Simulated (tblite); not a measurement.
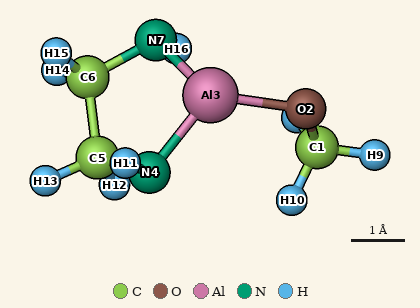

*The input geometry (ball-and-stick view, seen at a tilt; atoms are numbered from 1 in the order of the input). Sticks mark near contacts.*

Bond lengths as drawn: Al–N 1.87 to 1.88 Å, Al–O 1.84 Å, C–C 1.55 Å, C–H 1.11 to 1.12 Å, C–N 1.46 to 1.47 Å, C–O 1.40 Å and H–N 1.05 Å.

**Geometry relaxation of C₃H₉AlN₂O (part 1 of 4)**

C₃H₉AlN₂O, SMILES C[O][Al]1[NH]CC[NH]1, computed with GFN2-xTB geometry optimisation, gas phase (tblite 0.8.0).

It belongs to a series of runs on one base structure; here: H on Al replaced by OCH3.

### Input file
```
{"job": {"kind": "relax", "xc": "GFN2-xTB", "basis": "xTB"}, "charge": 0, "multiplicity": 1}
C      2.595200     0.188000     0.720000
O      2.040400    -1.072900     0.975000
Al     0.278800    -1.122000     0.455500
N     -0.203500    -0.888700    -1.346800
C     -1.152600     0.215000    -1.189500
C     -1.917900     0.179300     0.161000
N     -1.016200    -0.064400     1.298100
H      2.071600     0.986300     1.309400
H      3.655200     0.189000     1.037000
H      2.557000     0.422000    -0.363100
H     -0.743600    -1.754500    -1.605600
H     -0.600800     1.175500    -1.277900
H     -1.891100     0.194000    -2.021600
H     -2.447400     1.141000     0.308300
H     -2.687400    -0.613300     0.130600
H     -0.545300     0.834600     1.552600
```

The first line tells a small driver script what to run in tblite; the rest is the geometry in Å.

Run on 1 CPU thread, shared host.

Launch command:
```bash
OMP_NUM_THREADS=1 python <driver script> task.json out
```

### Log
```
step      E/eV     max force
  0    -599.05595    2.373
  1    -599.27207    1.541
  2    -599.41505    1.184
  3    -599.45491    0.676
  4    -599.49384    0.467
  5    -599.50500    0.385
  6    -599.56071    0.448
  7    -599.58107    0.414
  8    -599.60416    0.310
  9    -599.62587    0.354
 10    -599.65239    0.410
 11    -599.67376    0.404
 12    -599.69290    0.428
 13    -599.70924    0.283
 14    -599.72361    0.376
 15    -599.74104    0.371
 16    -599.75646    0.821
 17    -599.78662    0.326
 18    -599.82864    0.580
 19    -599.84775    0.401
 20    -599.86758    0.732
 21    -599.90400    0.399
 22    -599.95035    0.718
 23    -599.96213    1.123
 24    -599.98515    0.456
 25    -600.00213    0.421
 26    -600.03069    0.538
 27    -600.05106    0.567
 28    -600.07067    0.292
 29    -600.08356    0.266
 30    -600.09880    0.403
 31    -600.11751    0.467
 32    -600.14181    0.382
 33    -600.16061    0.279
 34    -600.17714    0.366
 35    -600.19064    0.331
 36    -600.20008    0.491
 37    -600.20919    0.231
 38    -600.21688    0.205
 39    -600.22358    0.229
 40    -600.22982    0.240
 41    -600.23574    0.230
 42    -600.24066    0.234
 43    -600.24809    0.247
 44    -600.25729    0.271
 45    -600.26392    0.274
 46    -600.27021    0.180
 47    -600.27538    0.166
 48    -600.28299    0.183
 49    -600.28619    0.117
 50    -600.28851    0.123
 51    -600.29107    0.143
 52    -600.29507    0.203
 53    -600.30058    0.256
 54    -600.30720    0.281
 55    -600.31425    0.385
 56    -600.32065    0.427
 57    -600.32642    0.341
 58    -600.33276    0.205
 59    -600.33788    0.146
 60    -600.34108    0.129
 61    -600.34277    0.425
 62    -600.34588    0.157
 63    -600.34881    0.126
 64    -600.35133    0.171
 65    -600.35295    0.153
 66    -600.35450    0.092
 67    -600.35559    0.100
 68    -600.35651    0.084
 69    -600.35723    0.061
 70    -600.35834    0.105
 71    -600.35944    0.134
 72    -600.36149    0.177
 73    -600.36335    0.112
 74    -600.36473    0.080
 75    -600.36553    0.096
 76    -600.36641    0.120
 77    -600.36748    0.095
 78    -600.36819    0.089
 79    -600.36871    0.064
 80    -600.36931    0.083
 81    -600.36995    0.059
 82    -600.37054    0.046
 83    -600.37089    0.057
 84    -600.37125    0.083
 85    -600.37173    0.086
 86    -600.37233    0.054
 87    -600.37293    0.058
 88    -600.37355    0.061
 89    -600.37436    0.093
 90    -600.37534    0.102
 91    -600.37636    0.069
 92    -600.37724    0.069
 93    -600.37810    0.078
 94    -600.37836    0.238
 95    -600.37909    0.057
 96    -600.37952    0.062
 97    -600.37992    0.367
 98    -600.38071    0.082
 99    -600.38135    0.109
100    -600.37241    1.056
101    -600.38282    0.053
102    -600.38389    0.077
103    -600.37096    0.719
104    -600.38359    0.226
105    -600.38636    0.292
106    -600.38249    0.980
107    -600.39003    0.164
108    -600.39305    0.188
109    -600.39755    0.475
110    -600.40161    0.578
111    -600.41155    0.213
112    -600.41326    0.550
113    -600.41712    0.098
114    -600.41758    0.144
115    -600.41772    0.303
116    -600.41892    0.061
117    -600.41931    0.056
118    -600.41962    0.049
119    -600.42006    0.041
120    -600.42050    0.035
121    -600.42082    0.048
122    -600.42114    0.056
123    -600.42141    0.052
124    -600.42168    0.043
125    -600.42192    0.045
126    -600.42203    0.032
127    -600.42211    0.017
128    -600.42216    0.015
129    -600.42220    0.014
130    -600.42223    0.010
131    -600.42225    0.011
132    -600.42227    0.011
133    -600.42228    0.008
```

### Trajectory as extended XYZ (Å, eV, eV/Å), 51 of the 134 frames kept, from step=0 to step=133
```
16
Properties=species:S:1:pos:R:3:forces:R:3 step=0 energy=-599.05595
C     2.5952    0.1880    0.7200    0.3590   0.5990   0.1180
O     2.0404   -1.0729    0.9750   -2.2950  -0.2830  -0.5310
Al    0.2788   -1.1220    0.4555    2.0410   0.8670   0.2980
N    -0.2035   -0.8887   -1.3468   -0.8650  -0.9630   0.8540
C    -1.1526    0.2150   -1.1895   -0.3500  -0.0070  -0.8380
C    -1.9179    0.1793    0.1610   -0.1060   0.4780   0.4520
N    -1.0162   -0.0644    1.2981    0.4170   0.3260  -0.5430
H     2.0716    0.9863    1.3094    0.3880  -0.4170  -0.5620
H     3.6552    0.1890    1.0370   -0.3300  -0.1170  -0.0860
H     2.5570    0.4220   -0.3631   -0.0220   0.1070   0.5160
H    -0.7436   -1.7545   -1.6056    0.5420   0.9400  -0.1230
H    -0.6008    1.1755   -1.2779   -0.1030  -0.5610   0.2300
H    -1.8911    0.1940   -2.0216    0.2970   0.0370   0.3500
H    -2.4474    1.1410    0.3083    0.1650  -0.3270  -0.0970
H    -2.6874   -0.6133    0.1306    0.4380   0.1260   0.0300
H    -0.5453    0.8346    1.5526   -0.5740  -0.8030  -0.0670
16
Properties=species:S:1:pos:R:3:forces:R:3 step=3 energy=-599.45491
C     2.6009    0.1936    0.7232   -0.0690  -0.2340  -0.0120
O     1.9528   -1.0636    0.9501    0.2450   0.3520   0.0080
Al    0.3516   -1.0700    0.4590   -0.4220   0.4620  -0.2550
N    -0.2324   -0.9121   -1.2903   -0.0480  -0.0440   0.3400
C    -1.1640    0.2056   -1.2042   -0.1080  -0.1090   0.2880
C    -1.9152    0.1927    0.1693    0.0670  -0.0240  -0.1990
N    -0.9938   -0.0673    1.2635    0.2320  -0.1610  -0.2130
H     2.0885    0.9734    1.2857    0.0650   0.1410  -0.0350
H     3.6443    0.1759    1.0367    0.0240  -0.3330   0.0960
H     2.5571    0.4301   -0.3399    0.0510   0.1420  -0.0060
H    -0.7304   -1.7290   -1.6228    0.0060  -0.0600  -0.3030
H    -0.6023    1.1471   -1.2674    0.0930  -0.1940   0.0740
H    -1.8869    0.1941   -2.0172   -0.0800  -0.0760  -0.1360
H    -2.4440    1.1354    0.3063   -0.0170   0.1180   0.0500
H    -2.6634   -0.6072    0.1343    0.1520  -0.0330   0.0690
H    -0.5704    0.8103    1.5568   -0.1890   0.0520   0.2340
16
Properties=species:S:1:pos:R:3:forces:R:3 step=5 energy=-599.50500
C     2.6007    0.1861    0.7230    0.1270   0.2410  -0.0110
O     1.9471   -1.0452    0.9461   -0.0690  -0.1210   0.0320
Al    0.3451   -1.0339    0.4463    0.1430   0.0040   0.0440
N    -0.2441   -0.9218   -1.2633   -0.1890  -0.1550  -0.2970
C    -1.1731    0.1981   -1.1946   -0.0850  -0.0030  -0.1490
C    -1.9124    0.1953    0.1620   -0.0980   0.0630   0.0850
N    -0.9776   -0.0727    1.2457   -0.1130   0.2620   0.0960
H     2.0967    0.9794    1.2786    0.1090   0.1380   0.0150
H     3.6432    0.1524    1.0424    0.0250  -0.2650   0.0650
H     2.5608    0.4405   -0.3359    0.1070   0.1050  -0.0810
H    -0.7258   -1.7265   -1.6450    0.0760  -0.0540  -0.2520
H    -0.5970    1.1293   -1.2605    0.0750  -0.0970   0.0510
H    -1.8894    0.1893   -2.0228    0.0470  -0.0760   0.0280
H    -2.4435    1.1401    0.3088    0.0340  -0.0050   0.0340
H    -2.6500   -0.6086    0.1393   -0.0080  -0.0920   0.0520
H    -0.5882    0.8072    1.5728   -0.1830   0.0540   0.2870
16
Properties=species:S:1:pos:R:3:forces:R:3 step=8 energy=-599.60416
C     2.6299    0.2095    0.7205    0.0610  -0.1250   0.0490
O     1.9341   -1.0105    0.9411   -0.1050   0.1940  -0.1730
Al    0.3483   -0.9601    0.4165   -0.1570  -0.2550  -0.0380
N    -0.3048   -0.9737   -1.2696    0.1680  -0.1070   0.0270
C    -1.2023    0.1722   -1.2003    0.0870  -0.1140  -0.0040
C    -1.9280    0.2075    0.1650    0.0730  -0.0470   0.0410
N    -0.9686   -0.0233    1.2338    0.1430   0.0030   0.0880
H     2.1526    1.0308    1.2708    0.2830  -0.1080   0.0490
H     3.6487    0.0354    1.0699    0.0710   0.2870  -0.0920
H     2.6062    0.4890   -0.3416    0.2250  -0.1150   0.1780
H    -0.7056   -1.7503   -1.7747   -0.0310   0.0160  -0.0720
H    -0.5667    1.0655   -1.2362   -0.0940   0.0690  -0.1320
H    -1.8966    0.1627   -2.0392   -0.1160   0.1450   0.0040
H    -2.4439    1.1558    0.3210   -0.1790  -0.0620  -0.1430
H    -2.6273   -0.6317    0.1684   -0.1780   0.1210   0.0810
H    -0.6836    0.8302    1.6975   -0.2500   0.0980   0.1390
16
Properties=species:S:1:pos:R:3:forces:R:3 step=11 energy=-599.67376
C     2.6620    0.2095    0.7268    0.1430   0.0810  -0.0030
O     1.9114   -0.9666    0.9116   -0.0570  -0.0840  -0.0570
Al    0.3274   -0.9689    0.3998   -0.2920   0.1250   0.1540
N    -0.3184   -1.0196   -1.2862   -0.1840   0.0090   0.0410
C    -1.2044    0.1432   -1.2079   -0.1840   0.0450   0.1380
C    -1.9298    0.2055    0.1760    0.0420   0.0300  -0.1380
N    -0.9519    0.0172    1.2465    0.0580   0.0170  -0.2300
H     2.2321    1.0477    1.2801    0.0900  -0.0270   0.1140
H     3.6704    0.0123    1.0731    0.2910   0.0710   0.0620
H     2.6738    0.4994   -0.3235    0.1520  -0.0090  -0.0970
H    -0.6980   -1.7644   -1.8627    0.0580   0.1930   0.1640
H    -0.5655    1.0396   -1.2455   -0.1020  -0.0820  -0.1000
H    -1.9171    0.1689   -2.0437    0.0950  -0.0020   0.2240
H    -2.4713    1.1517    0.3031    0.0560  -0.1610  -0.1710
H    -2.6461   -0.6255    0.1998    0.0220   0.1100   0.0640
H    -0.7820    0.8590    1.7957   -0.1890  -0.3160  -0.1660
16
Properties=species:S:1:pos:R:3:forces:R:3 step=13 energy=-599.70924
C     2.6873    0.2085    0.7305    0.1820   0.0520  -0.0150
O     1.8926   -0.9447    0.8885    0.1680   0.0110   0.0040
Al    0.3018   -0.9680    0.4020    0.1430   0.0600   0.0670
N    -0.3332   -1.0364   -1.2826   -0.2000   0.0570   0.0910
C    -1.2140    0.1307   -1.2019   -0.0700   0.0900  -0.0100
C    -1.9272    0.2044    0.1725   -0.1570   0.0120  -0.0670
N    -0.9405    0.0345    1.2352   -0.2140   0.1000  -0.1130
H     2.2800    1.0499    1.2929    0.0090   0.0000   0.0750
H     3.7015    0.0131    1.0769    0.0880  -0.1420   0.0720
H     2.7194    0.5010   -0.3172    0.1030   0.0480  -0.1110
H    -0.6940   -1.7592   -1.8925    0.0150   0.0900   0.1260
H    -0.5748    1.0228   -1.2593   -0.0120  -0.0100  -0.0040
H    -1.9243    0.1744   -2.0308   -0.0630  -0.1120   0.0610
H    -2.4832    1.1389    0.2794    0.0860   0.0770  -0.0930
H    -2.6552   -0.6120    0.2199    0.0140  -0.0770  -0.0030
H    -0.8437    0.8509    1.8295   -0.0910  -0.2560  -0.0790
16
Properties=species:S:1:pos:R:3:forces:R:3 step=16 energy=-599.75646
C     2.7817    0.2218    0.7337    0.0330  -0.0730   0.0190
O     1.8810   -0.8696    0.8366    0.3830   0.2670  -0.0320
Al    0.2789   -0.9140    0.3965    0.3720  -0.0890  -0.1500
N    -0.4226   -1.0909   -1.2484    0.0900  -0.3460  -0.0360
C    -1.2580    0.1022   -1.1938    0.1070  -0.0480  -0.2040
C    -1.9557    0.2106    0.1563   -0.1680   0.0120   0.1530
N    -0.9411    0.1088    1.1876   -0.0640   0.4940   0.6520
H     2.4120    1.0728    1.3222    0.1480  -0.1770  -0.1200
H     3.7770   -0.0673    1.1083   -0.3020  -0.0530  -0.1060
H     2.8550    0.5354   -0.3157    0.1390  -0.0250   0.2500
H    -0.6741   -1.7405   -1.9901    0.0600   0.2130   0.4510
H    -0.5814    0.9591   -1.2748   -0.0450   0.2590   0.0450
H    -1.9626    0.1532   -2.0103   -0.3340  -0.0880  -0.2920
H    -2.4994    1.1431    0.2201   -0.2090   0.3800  -0.0110
H    -2.6628   -0.6108    0.2722   -0.2360  -0.1310  -0.1660
H    -1.0356    0.7950    1.9426    0.0260  -0.5940  -0.4540
16
Properties=species:S:1:pos:R:3:forces:R:3 step=19 energy=-599.84775
C     2.8709    0.2290    0.7357   -0.0750  -0.0180   0.0210
O     1.9192   -0.8013    0.7915   -0.1460  -0.1720  -0.0400
Al    0.3063   -0.8753    0.3972   -0.1240   0.2250  -0.0080
N    -0.4801   -1.1276   -1.1883    0.0670   0.1940  -0.0210
C    -1.2923    0.0878   -1.2027   -0.1400  -0.0290   0.0570
C    -2.0026    0.2232    0.1465    0.1210   0.0890  -0.0290
N    -0.9559    0.1572    1.1561    0.0780  -0.0520  -0.0320
H     2.5217    1.0623    1.3419    0.1340   0.1870   0.0010
H     3.8241   -0.1240    1.1253    0.1200  -0.1220   0.0100
H     2.9809    0.5563   -0.2978    0.1930   0.1070   0.0290
H    -0.6634   -1.7061   -1.9846    0.0750  -0.2960   0.0130
H    -0.6071    0.9499   -1.2900   -0.2990  -0.0030  -0.0420
H    -2.0283    0.1193   -2.0122    0.1600  -0.1300  -0.0380
H    -2.5273    1.1866    0.1593   -0.1070  -0.1630   0.1640
H    -2.6992   -0.6193    0.2838   -0.1060   0.3370  -0.1900
H    -1.1744    0.6910    1.9812    0.0510  -0.1550   0.1040
16
Properties=species:S:1:pos:R:3:forces:R:3 step=21 energy=-599.90400
C     2.9414    0.2300    0.7406   -0.0030  -0.1370   0.0510
O     1.9343   -0.7537    0.7461   -0.0490   0.0640  -0.0280
Al    0.3106   -0.8311    0.3984   -0.0810   0.1960  -0.0290
N    -0.5214   -1.1480   -1.1464   -0.0520   0.1910  -0.2850
C    -1.3312    0.0715   -1.2036    0.0590   0.0560  -0.0240
C    -2.0276    0.2399    0.1358   -0.0210   0.0030   0.0990
N    -0.9639    0.1986    1.1385   -0.3620   0.0870   0.0080
H     2.6302    1.0657    1.3609    0.0580   0.1870   0.0290
H     3.8761   -0.1710    1.1379   -0.0120  -0.1880   0.0200
H     3.1060    0.5784   -0.2776    0.0920   0.0790  -0.0280
H    -0.6477   -1.6964   -1.9763    0.1630  -0.2910   0.0560
H    -0.6551    0.9414   -1.3106   -0.2700  -0.0780  -0.1000
H    -2.0697    0.0855   -2.0129    0.1890  -0.1820  -0.0090
H    -2.5618    1.2036    0.1172    0.0280  -0.2030   0.2750
H    -2.7402   -0.5944    0.2824    0.0460   0.3870  -0.0850
H    -1.2876    0.5890    2.0124    0.2150  -0.1730   0.0470
16
Properties=species:S:1:pos:R:3:forces:R:3 step=24 energy=-599.98515
C     3.0206    0.2253    0.7502    0.1270   0.0550   0.0010
O     1.9556   -0.6971    0.6956   -0.1240   0.4350  -0.0580
Al    0.3154   -0.7433    0.3886   -0.0730   0.0300  -0.0690
N    -0.5574   -1.1480   -1.1204    0.2370   0.0930  -0.0740
C    -1.3806    0.0568   -1.2121    0.0460   0.0220  -0.0460
C    -2.0611    0.2694    0.1297   -0.1380  -0.0500  -0.1060
N    -1.0033    0.2451    1.1309   -0.0980  -0.1600  -0.1270
H     2.7617    1.0872    1.3752    0.0440  -0.1790   0.0240
H     3.9183   -0.2585    1.1517   -0.1410  -0.0670   0.0440
H     3.2607    0.6152   -0.2457   -0.0700  -0.1580   0.0380
H    -0.6086   -1.7264   -1.9407    0.0590  -0.0660   0.0620
H    -0.7466    0.9405   -1.3425    0.0920   0.1130  -0.2470
H    -2.1010    0.0135   -2.0302   -0.0520  -0.0880   0.0180
H    -2.6075    1.2182    0.1127    0.0850   0.1630   0.1380
H    -2.7973   -0.5267    0.2542   -0.1120  -0.1630   0.2380
H    -1.3766    0.4376    2.0459    0.1190   0.0210   0.1650
16
Properties=species:S:1:pos:R:3:forces:R:3 step=27 energy=-600.05106
C     3.0737    0.2288    0.7563   -0.2560  -0.0790  -0.0250
O     1.9396   -0.5964    0.6596   -0.0990   0.1550   0.0100
Al    0.3091   -0.6882    0.3724   -0.0060   0.0660   0.1280
N    -0.5367   -1.1289   -1.1260    0.0910   0.1960  -0.1200
C    -1.3993    0.0536   -1.2286   -0.0690  -0.0160  -0.0040
C    -2.0993    0.2779    0.1169    0.1030  -0.0180   0.1540
N    -1.0433    0.2485    1.1220   -0.0210  -0.1660   0.4900
H     2.8403    1.0771    1.3898    0.1130   0.1710   0.2190
H     3.9164   -0.3227    1.1674    0.0480  -0.1640   0.0790
H     3.3339    0.6109   -0.2263    0.1390  -0.0060  -0.1870
H    -0.5726   -1.7564   -1.9097   -0.0780   0.0570  -0.0070
H    -0.7882    0.9569   -1.4018   -0.0960  -0.1270  -0.0760
H    -2.1225   -0.0426   -2.0388   -0.0740  -0.0240  -0.0050
H    -2.6177    1.2476    0.1383    0.0580  -0.0430  -0.1280
H    -2.8464   -0.5093    0.2732   -0.0060  -0.0220   0.0160
H    -1.3947    0.3522    2.0782    0.1540   0.0210  -0.5450
```

The GFN2-xTB geometry optimisation behind this (16 atoms in its input) took 0.69 s on one thread of Arm Neoverse V2, with a peak memory of 0.18 GiB. The machine was shared with other jobs, which can slow a run.
